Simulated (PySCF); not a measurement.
NMR shielding calculation of C$_{3}$H$_{8}$OSi

C$_{3}$H$_{8}$OSi, SMILES C=C(C)O[SiH3], computed with GIAO WP04/pcSseg-2 NMR shielding, non-relativistic, gas phase (PySCF 2.14.0).

The geometry comes from this level: PBE0-D3(BJ)/def2-SVP. Figures and captions count atoms from 1; the log counts them from 0 in places.

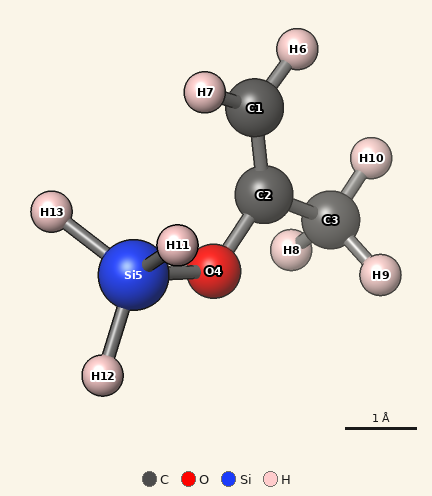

**Figure 1.** The structure as given in the input (ball-and-stick view, seen at a tilt; atoms are numbered from 1 in the order of the input). Bond lengths as drawn: C–C 1.34 to 1.49 Å, C–H 1.09 to 1.10 Å, C–O 1.36 Å, H–Si 1.49 Å and O–Si 1.68 Å.

The input:
```
{"job": {"kind": "nmr", "xc": "WP04", "basis": "pcSseg-2", "pop": false}, "charge": 0, "multiplicity": 1}
C     -0.501636     0.951460     0.997159
C     -0.574109    -0.011590     0.068452
C     -1.841710    -0.632039    -0.416585
O      0.507585    -0.545534    -0.554531
Si     2.115038    -0.104561    -0.343731
H     -1.409901     1.337640     1.459651
H      0.450217     1.378220     1.323936
H     -1.814234    -1.720449    -0.250206
H     -1.942616    -0.475621    -1.502601
H     -2.718948    -0.211848     0.090610
H      2.311943     1.340372    -0.665044
H      2.878714    -0.957009    -1.291640
H      2.551267    -0.360949     1.061071
```

The first line tells a small driver script what to run in PySCF; the rest is the geometry in Å.

Hardware: 1 CPU thread, shared host.

Launched with:
```bash
OMP_NUM_THREADS=1 python <driver script> task.json out
```

What the program printed:
```
coarse grid: 10928 points
cycle   1  E = -491.6046181515  dE =  3.339e-01  |g| = 1.018e+00  |ddm| = 2.350e+00
cycle   2  E = -491.1729537751  dE =  4.317e-01  |g| = 1.763e+00  |ddm| = 1.960e+00
cycle   3  E = -491.7728963441  dE = -5.999e-01  |g| = 3.174e-01  |ddm| = 1.647e+00
cycle   4  E = -491.7908298520  dE = -1.793e-02  |g| = 1.371e-01  |ddm| = 2.587e-01
cycle   5  E = -491.7948401219  dE = -4.010e-03  |g| = 5.380e-02  |ddm| = 1.113e-01
cycle   6  E = -491.7955474827  dE = -7.074e-04  |g| = 1.000e-02  |ddm| = 3.908e-02
cycle   7  E = -491.7955713530  dE = -2.387e-05  |g| = 1.404e-03  |ddm| = 7.744e-03
cycle   8  E = -491.7955717294  dE = -3.764e-07  |g| = 5.339e-04  |ddm| = 1.366e-03
final grid: 99736 points
cycle   9  E = -491.8021443927  dE = -1.170e-04  |g| = 6.904e-03  |ddm| = 5.595e-02
cycle  10  E = -491.8021375881  dE =  6.805e-06  |g| = 8.765e-03  |ddm| = 9.552e-03
cycle  11  E = -491.8021546729  dE = -1.708e-05  |g| = 1.539e-03  |ddm| = 5.442e-03
cycle  12  E = -491.8021550358  dE = -3.629e-07  |g| = 6.124e-04  |ddm| = 1.197e-03
cycle  13  E = -491.8021550987  dE = -6.293e-08  |g| = 2.434e-04  |ddm| = 4.554e-04
cycle  14  E = -491.8021551113  dE = -1.259e-08  |g| = 7.235e-05  |ddm| = 1.829e-04
cycle  15  E = -491.8021551126  dE = -1.339e-09  |g| = 6.551e-06  |ddm| = 5.373e-05
cycle  16  E = -491.8021551126  dE = -7.731e-12  |g| = 9.144e-07  |ddm| = 5.892e-06
```

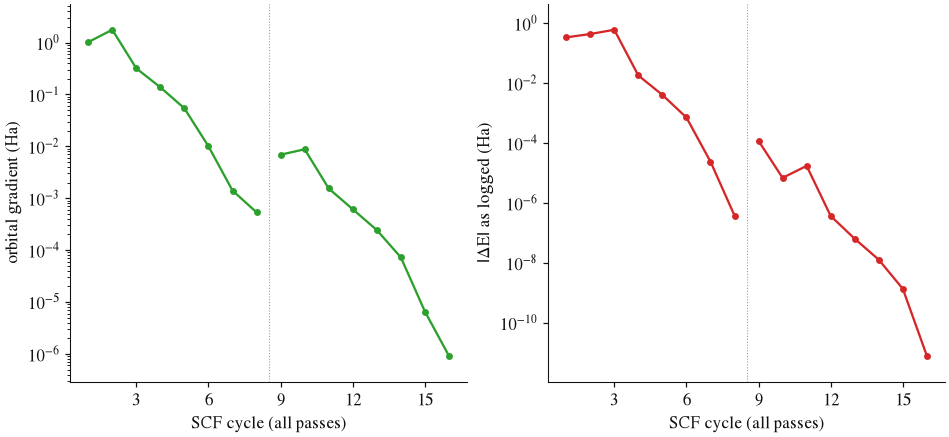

**Figure 2.** Convergence of the self-consistent field: orbital gradient and size of the energy change against the SCF cycle. The dotted line marks the change from a coarse to the final integration grid. The first 8 cycles use a coarse grid, the final grid takes over at cycle 9, and the field converges after 16 cycles in all.

```
converged SCF energy = -491.8021551126

GIAO shielding tensors (ppm)
atom      isotropic    diamagn.    paramagn.     s11        s22        s33       span
  0 C       78.855     257.605    -178.750    -10.741    106.268    141.037    151.778
  1 C       -0.433     251.033    -251.466   -115.566     28.930     85.337    200.903
  2 C      146.849     239.935     -93.086    129.125    139.010    172.412     43.287
  3 O      205.631     396.193    -190.562    127.974    211.038    277.879    149.905
  4 Si     375.782     880.026    -504.244    342.595    350.352    434.399     91.804
  5 H       27.563      32.073      -4.511     25.560     26.625     30.503      4.942
  6 H       27.750      34.106      -6.355     25.684     25.784     31.784      6.100
  7 H       29.766      29.293       0.473     26.693     28.206     34.399      7.705
  8 H       29.756      29.331       0.425     26.695     28.182     34.389      7.694
  9 H       29.937      29.303       0.634     26.263     29.263     34.286      8.023
 10 H       27.315      30.426      -3.111     24.750     25.709     31.486      6.736
 11 H       27.479      29.434      -1.955     24.536     25.970     31.932      7.397
 12 H       27.306      30.359      -3.052     24.713     25.661     31.544      6.832
```

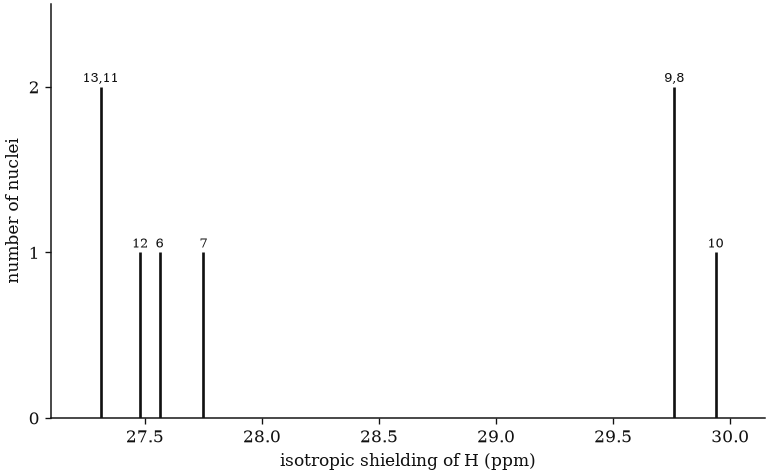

**Figure 3.** Isotropic shieldings of the hydrogen nuclei in this fixed geometry, labelled by atom number; shielding grows to the right, so chemical shift grows to the left. The least shielded is H13 (27.3 ppm), the most shielded H10 (29.9 ppm).

Results in brief:

```csv
quantity,value
outcome,converged
total energy,−491.802155 hartree
HOMO,−7.81 eV
LUMO,−1.48 eV
dipole moment,0.18 D
"isotropic shielding, C",−0.4 to 146.8 ppm
"isotropic shielding, O",205.6 ppm
"isotropic shielding, Si",375.8 ppm
"isotropic shielding, H",27.3 to 29.9 ppm
wall time,40 s
peak memory,1.1 GiB
```

Hardware: one thread of Arm Neoverse V2. The machine was shared with other jobs.
